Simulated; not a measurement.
CH3BFI: several calculations on one system

Part 1: Relaxation

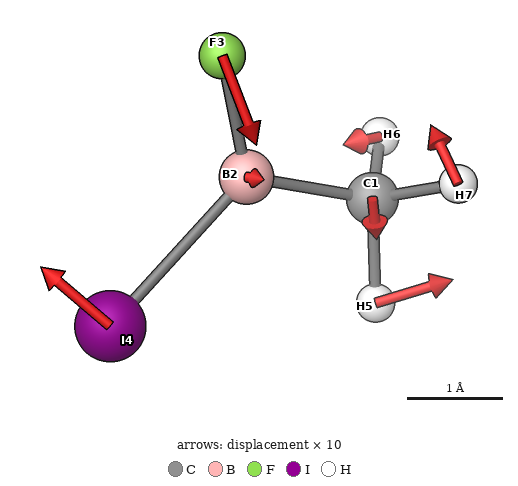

A relaxation of CH$_{3}$BFI. The starting structure is drawn; red arrows show the displacements, magnified 10 times. The two geometries are superimposed by the best rigid fit.

A ball-and-stick model, seen at a tilt.

The run was meant to prepare an end point of a later path (torsion) calculation, from a guessed geometry; whether the relaxed structure still is that end point isn't judged here.

Method: RKS B3LYP-D4/def2-SVP.

Input file:
```yaml
crystal:
  periodic: [false, false, false]
  atoms:
    - { symbol: C, position_ang: [0.0966, 0.7347, 0.0077] }
    - { symbol: B, position_ang: [0.0661, -0.8046, 0.1233] }
    - { symbol: F, position_ang: [0.9568, -1.4355, 1.0251] }
    - { symbol: I, position_ang: [-1.2205, -2.0256, -1.0882] }
    - { symbol: H, position_ang: [-0.7126, 1.0819, -0.7656] }
    - { symbol: H, position_ang: [-0.1981, 1.2421, 0.9798] }
    - { symbol: H, position_ang: [1.0729, 1.139, -0.3278] }
basis:
  gaussian: { orbitals: def2-SVP }
hamiltonian:
  xc: b3lyp
  dispersion: d4
relax:
  f_tol: 0.015
  max_steps: 40
```

Run as
```bash
dft run input.yaml --threads 1 --pin off --max-ram 2048MiB --backend cpu --events-out ev --progress --plain --runs-dir out
```

Q: What did the optimiser do to the structure, and how much energy did it gain?

A: The largest move after the best rigid fit is that of F3, 0.10 Å. By element the largest moves are F 0.10 Å, I 0.10 Å, H 0.09 Å, C 0.05 Å, B 0.02 Å. Some distances before and after: B2–F3 1.416 → 1.320 Å, C1–H5 1.172 → 1.097 Å, C1–H6 1.135 → 1.105 Å, B2–I4 2.148 → 2.164 Å. Among the angles between lasting bonds that change: B2–C1–H5 109.3° → 114.5°, B2–C1–H7 113.8° → 109.2°, H5–C1–H6 104.7° → 108.8°. Over 7 geometry steps the energy falls by 0.301 eV. Largest force component: 2.2 eV/Å at the start, 0.0015 eV/Å at the end. The run took 36 s on 1 thread of Arm Neoverse V1, on a shared host, peak memory 0.17 GiB.

Part 2: Relaxation

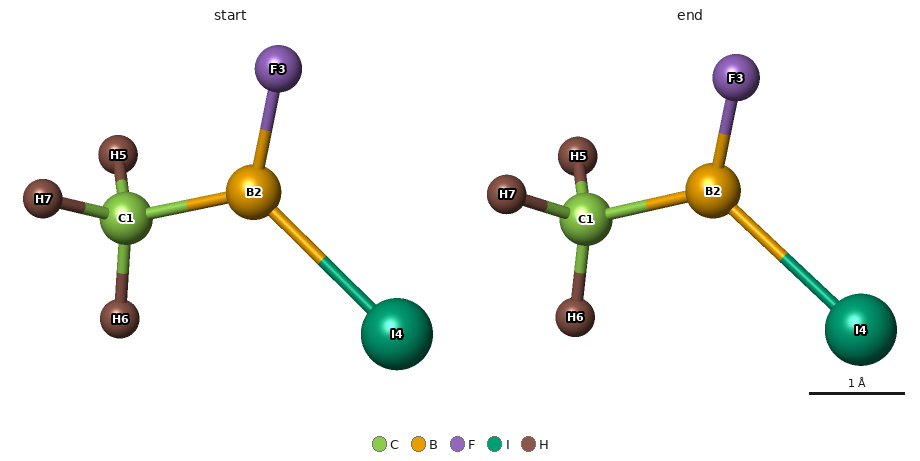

The structure of CH$_{3}$BFI before (left) and after (right) a relaxation, at one scale.

Style: ball-and-stick. Shown at a tilt.

The run was meant to prepare an end point of a later path (torsion) calculation, from a guessed geometry; whether the relaxed structure still is that end point isn't judged here.

The calculation used RKS B3LYP-D4/def2-SVP. (no spin polarisation; force threshold 0.015 eV/Å; at most 40 steps)

What changed between the two?

F3 moves most after the best rigid fit: 0.097 Å. By element the largest moves are F 0.097 Å, I 0.067 Å, H 0.062 Å, C 0.045 Å, B 0.024 Å. Near-neighbour distances that change, for instance: B2–F3 1.416 → 1.320 Å, C1–H5 1.172 → 1.105 Å, C1–H6 1.135 → 1.097 Å, B2–I4 2.148 → 2.165 Å. Among the angles between lasting bonds that change: B2–C1–H7 113.8° → 109.3°, H5–C1–H6 104.7° → 108.7°, F3–B2–I4 118.9° → 116.1°. After 6 geometry steps the energy has fallen by 26.4 kJ/mol. Largest force component: 2.6 eV/Å at the start, 0.0059 eV/Å at the end.

Part 3: Path

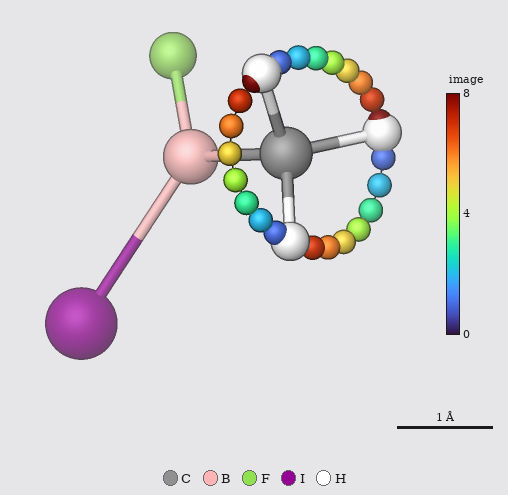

A nudged-elastic-band calculation for CH3BFI. Images are numbered from 0 (start) to 8 (end). The start is drawn whole; smaller spheres mark the moving atoms (H) in the later images, joined by lines and coloured by the number of the image. Style: ball-and-stick. Shown from a free direction.

Theory: RKS B3LYP-D4/def2-SVP.

Input file:
```yaml
crystal:
  periodic: [false, false, false]
  atoms:
    - { symbol: C, position_ang: [0.055827, 0.758539, -0.018318] }
    - { symbol: B, position_ang: [0.083767, -0.794399, 0.111371] }
    - { symbol: F, position_ang: [0.921891, -1.38861, 0.940137] }
    - { symbol: I, position_ang: [-1.222363, -2.098033, -1.019462] }
    - { symbol: H, position_ang: [-0.648997, 1.139812, -0.767271] }
    - { symbol: H, position_ang: [-0.200217, 1.192709, 0.965547] }
    - { symbol: H, position_ang: [1.071292, 1.121981, -0.257704] }
basis:
  gaussian: { orbitals: def2-SVP }
hamiltonian:
  xc: b3lyp
  dispersion: d4
neb:
  order_check: false
  images: 7
  f_tol: 0.05
  max_iterations: 47
  initial_path: idpp
  final_atoms:
    - { symbol: C, position_ang: [0.0331845, 0.75768886, 0.04433775] }
    - { symbol: B, position_ang: [0.14604287, -0.79352575, -0.05971124] }
    - { symbol: F, position_ang: [1.32422706, -1.37956164, -0.16433604] }
    - { symbol: I, position_ang: [-1.57484679, -2.106428, -0.0533155] }
    - { symbol: H, position_ang: [0.46313181, 1.20761091, -0.8693163] }
    - { symbol: H, position_ang: [-0.98936334, 1.13251951, 0.17427879] }
    - { symbol: H, position_ang: [0.65882389, 1.11369511, 0.88236254] }
```

Run as
```bash
dft run input.yaml --threads 1 --pin off --max-ram 2048MiB --backend cpu --events-out ev --progress --plain --runs-dir out
```

> Describe the path and its energy.

The motion is a rotation about the B–C bond by about 115°. No bond forms or breaks between the ends. No barrier shows: the energy is highest at the end, and the end lies 0.00 kcal/mol above the start. The band converged in 5 iterations. The largest component of the band force went from 0.89 to 0.022 eV/Å.

Cost: 2.6 min on 1 thread of Arm Neoverse V1, on a shared host, peak memory 0.18 GiB.
